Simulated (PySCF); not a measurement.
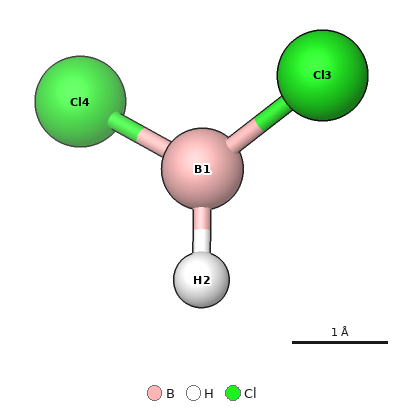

**Figure 1.** The starting structure (ball-and-stick view, seen at a tilt; atoms are numbered from 1 in the order of the input).

**Geometry relaxation of BHCl$_{2}$**

System: BHCl$_{2}$.
Method: RKS PBE0-D4/def2-TZVP, density fitting (PySCF 2.14.0).

## Input
```python
import json, numpy as np
from pyscf import gto, scf, dft, mp, cc
EV, BOHR = 27.211386245988, 0.529177210903
mol = gto.M(atom="""
B -0.668645 -0.508934 -0.727552
H -0.008398 0.276267 -1.323823
Cl -0.107804 -2.141300 -0.549396
Cl -2.212512 -0.028507 -0.097797
""", basis="def2-tzvp", charge=0, spin=0, max_memory=7225, verbose=0)
def mean_field(mol, dm=None):
    mf = dft.RKS(mol, xc="pbe0").density_fit()
    mf.conv_tol = 1e-9; mf.grids.level = 4
    mf.kernel(dm0=dm)
    if not mf.converged: mf = mf.newton().run(mf.mo_coeff, mf.mo_occ)
    assert mf.converged
    return mf
def d4(mol):
    from pyscf.dispersion.dftd4 import DFTD4Dispersion
    real = gto.M(atom=[(mol.atom_pure_symbol(i), mol.atom_coord(i)) for i in range(4)], unit='B', charge=mol.charge, spin=None, basis='def2-svp', verbose=0)
    r = DFTD4Dispersion(real, xc="pbe0", atm=True).get_dispersion(grad=True); return r["energy"], r["gradient"]
def energy_and_gradient(mol, dm=None):
    mf = mean_field(mol, dm); e, g = d4(mol)
    return mf, (mf.e_tot + e) * EV, (mf.nuc_grad_method().kernel()[:4] + g) * EV / BOHR
out = {}
# rational-function steps on a BFGS-updated Hessian; the first Hessian (eV/A^2) comes from GFN2-xTB
H = np.load("h0.npy"); x = mol.atom_coords(unit="A").ravel(); dm = old = None; trust = 0.2; steps = []
for it in range(90):
    mol.set_geom_(x.reshape(-1, 3), unit="A"); mf, e, g = energy_and_gradient(mol, dm); g = g.ravel(); dm = mf.make_rdm1()
    print(f"relax step {it + 1}: E = {e:.6f} eV, largest force component {abs(g).max():.4f} eV/A", flush=True); steps.append([e, x.reshape(-1, 3).tolist(), (-g).reshape(-1, 3).tolist()])
    if abs(g).max() < 0.008: out['converged'] = True; break
    if old is not None:
        s, z = x - old[0], g - old[1]
        if s @ z > 1e-8: H = H + np.outer(z, z) / (s @ z) - np.outer(H @ s, H @ s) / (s @ H @ s)
        trust = max(0.03, trust / 2) if e > old[2] + 1e-4 else min(0.35, trust * 1.3)
    w, V = np.linalg.eigh(H); w = np.maximum(abs(w), 0.08); f = V.T @ g; M = np.diag(np.append(w, 0.0)); M[-1, :-1] = M[:-1, -1] = f
    dx = V @ (-f / (w - np.linalg.eigvalsh(M)[0])); big = np.linalg.norm(dx.reshape(-1, 3), axis=1).max(); dx *= min(1, trust / big)
    old = (x, g, e); x = x + dx
out.update(energy=e, forces=steps[-1][2], positions=steps[-1][1], steps=steps)
out['s2'] = mf.spin_square()[0]; out['nelec'] = mol.nelec
print(f"Total energy {out['energy']:.6f} eV, <S^2> {out['s2']:.4f}")
json.dump(out, open("out.json", "w"), default=float)
```

Hardware: 4 threads of Oxide Virtual Turin-like, 27 GiB of memory available, shared host.

Run as:
```bash
OMP_NUM_THREADS=4 python run.py
```

## What the program printed
```
relax step 1: E = -25731.673462 eV, largest force component 0.1167 eV/A
relax step 2: E = -25731.674796 eV, largest force component 0.0310 eV/A
relax step 3: E = -25731.674913 eV, largest force component 0.0032 eV/A
```

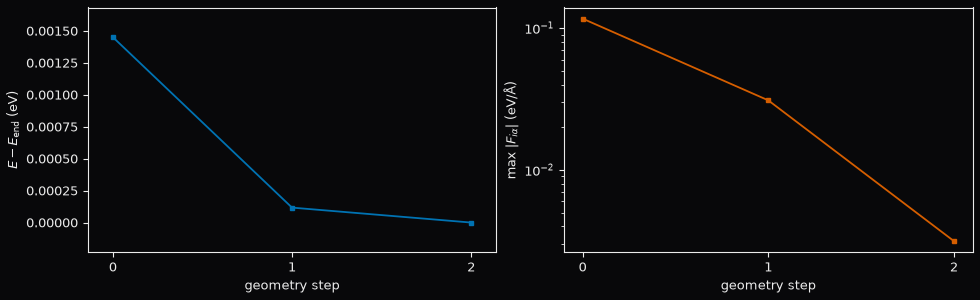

**Figure 2.** Progress of the relaxation, step by step (the first geometry is step 0 here and step 1 in the log). The largest move after the best rigid fit is that of B1, 0.014 Å. Largest moves by element: B 0.014 Å, H 0.006 Å, Cl 0.004 Å. Over 2 geometry steps the energy falls by 0.001 eV. Largest force component: 0.12 eV/Å at the start, 0.0032 eV/Å at the end. (Atoms are counted from 1 in the order of the input.)

```
Total energy -25731.674913 eV, <S^2> 0.0000
```

## Trajectory as extended XYZ (Å, eV, eV/Å), 3 frames, from step=1 to step=3
```
4
Properties=species:S:1:pos:R:3:forces:R:3 step=1 energy=-25731.67346
B    -0.6686   -0.5089   -0.7276   -0.0856  -0.0602  -0.1167
H    -0.0084    0.2763   -1.3238    0.0309   0.0193   0.0530
Cl   -0.1078   -2.1413   -0.5494    0.0068   0.0412   0.0362
Cl   -2.2125   -0.0285   -0.0978    0.0482  -0.0004   0.0274
4
Properties=species:S:1:pos:R:3:forces:R:3 step=2 energy=-25731.67480
B    -0.6762   -0.5141   -0.7423    0.0310   0.0249   0.0260
H    -0.0050    0.2782   -1.3176   -0.0127  -0.0103  -0.0112
Cl   -0.1057   -2.1390   -0.5452   -0.0003  -0.0160  -0.0094
Cl   -2.2086   -0.0290   -0.0932   -0.0178   0.0013  -0.0055
4
Properties=species:S:1:pos:R:3:forces:R:3 step=3 energy=-25731.67491
B    -0.6741   -0.5131   -0.7395   -0.0029  -0.0032   0.0030
H    -0.0066    0.2771   -1.3209    0.0015   0.0019  -0.0016
Cl   -0.1048   -2.1395   -0.5457   -0.0005   0.0018  -0.0004
Cl   -2.2085   -0.0292   -0.0925    0.0020  -0.0006  -0.0010
```

## Summary

```json
{"quantity": "outcome", "value": "converged"}
{"quantity": "total energy", "value": "−25731.6749 eV"}
{"quantity": "largest force (length of the vector) at the end", "value": "0.005 eV/Å"}
{"quantity": "wall time", "value": "11 s (CPU time 36 s)"}
{"quantity": "peak memory", "value": "1.1 GiB"}
```
